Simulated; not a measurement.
## Electronic structure of C$_{2}$NP (SMILES N#CC#P) in real space

```xyz
4

C     0.0000    0.0000   -0.5911
C     0.0000    0.0000    0.7831
N     0.0000    0.0000    1.9511
P     0.0000    0.0000   -2.1431
```

Geometry: B3LYP-D3(BJ)/def2-SVP.

Method: isolated molecule in a Gaussian basis; Kohn-Sham density functional theory, functional PBE0.

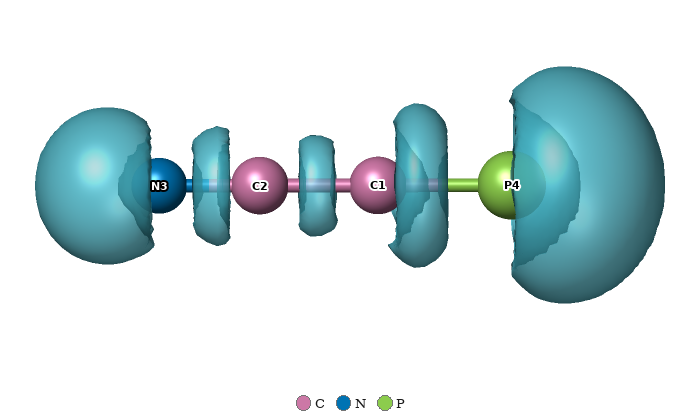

Figure 1. Isosurface of the electron localisation function at 0.8 (cyan), seen from one side. Only the valence region is drawn (cores and ρ < 0.01 e/Å³ removed).

> Describe the localisation domains.

The ELF exceeds this value in one region between bonded C–C atoms (shared pairs), one region between bonded C–N atoms (shared pairs), one region between bonded C–P atoms (shared pairs), one lobe on N, pointing away from the bonds (lone pairs) and one lobe on P, pointing away from the bonds (lone pairs).


C–N (1.17 Å): the ELF peaks at about 0.85 between the atoms; a short, multiple covalent bond. C–C (1.37 Å): the ELF peaks at about 0.95 between the atoms; localised, covalent bonding.

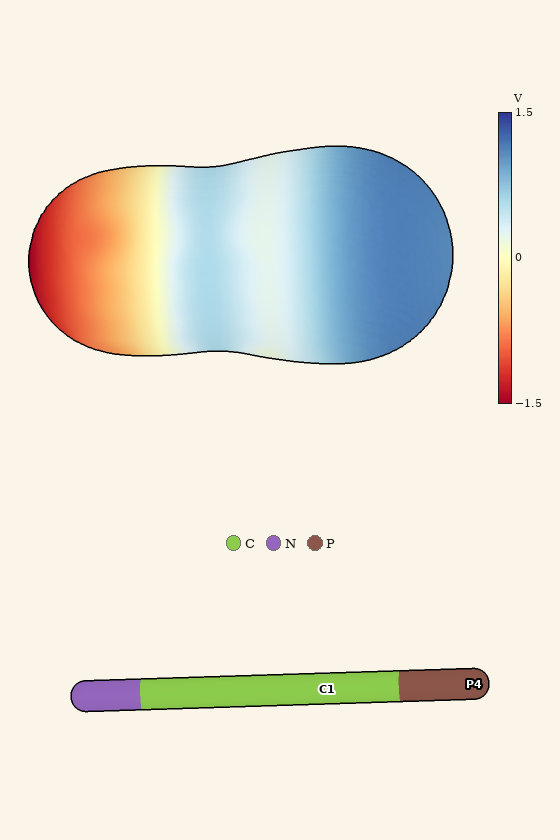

Figure 2. The molecular electrostatic potential painted on the density surface at 0.002 e/bohr³, seen at a tilt; red is negative and blue positive. The bare structure is drawn below in the same view.

> Where is the surface potential most negative and most positive?

The most negative region (about −1.5 V) lies over N3, the most positive (about +1.1 V) over P4. N3 is a likely acceptor of a hydrogen bond.

> How polar is the molecule by this calculation?

Its dipole moment is 3.56 D.

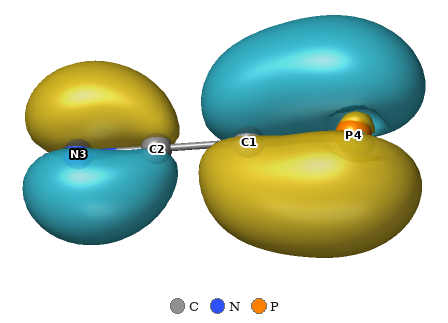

Figure 3. The HOMO at ±0.1 Å⁻³ᐟ² (yellow and cyan are the two phases), seen from one side.

> Where does this orbital lie, and at what energy?

By Hirshfeld shares it lies mainly on P4 (about 40 %), C1 (about 25 %), N3 (about 20 %) and C2 (about 10 %); π-bonding across P4–C1. It is one of a degenerate set, so its orientation is arbitrary. Its energy is −8.62 eV.

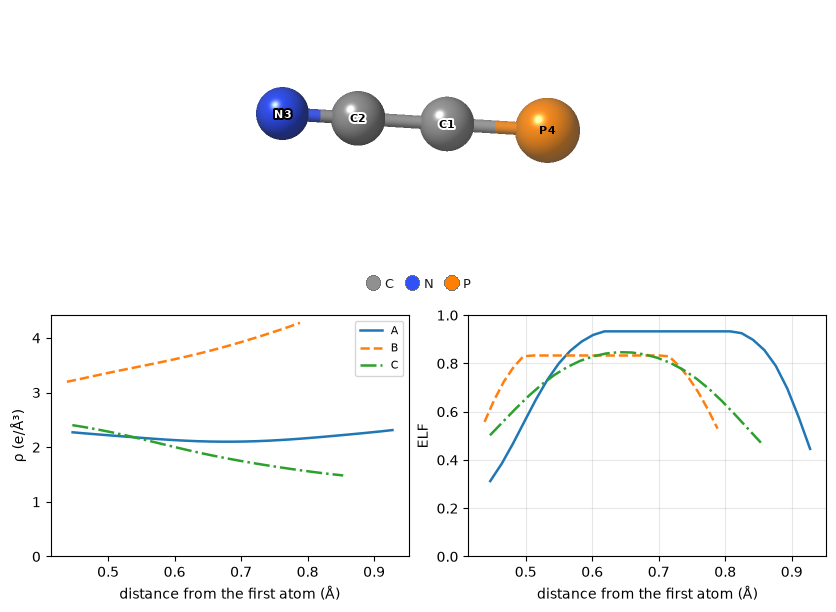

Figure 4. Total electron density and electron localisation function along straight lines between neighbouring atoms. The curves leave out the atomic cores. The structure is drawn too.

> Which curve belongs to which contact (C–C, C–N and C–P)? The first atom named is at distance zero.

Curve A: C–C (1.37 Å): ρ at the midpoint is about 2.1 e/Å³; the ELF peaks at about 0.95 between the atoms: a covalent bond. Curve B: C–N (1.17 Å): the density is about 3.6 e/Å³ at the midpoint; the ELF peaks at about 0.85 between the atoms (a multiple bond). Curve C: C–P (1.55 Å): ρ at the midpoint is about 1.6 e/Å³; the ELF peaks at about 0.85 between the atoms; a covalent bond.

Time and hardware: the run behind this (4 atoms in its input) took 9.9 s of wall time on one thread of AMD EPYC (Zen 3). The command was `dft run input.yaml --threads 1 --pin off --max-ram 2610MiB --events-out events.jsonl --progress --plain --runs-dir runs`. The host was shared, so the time is rough. The program was a development build.
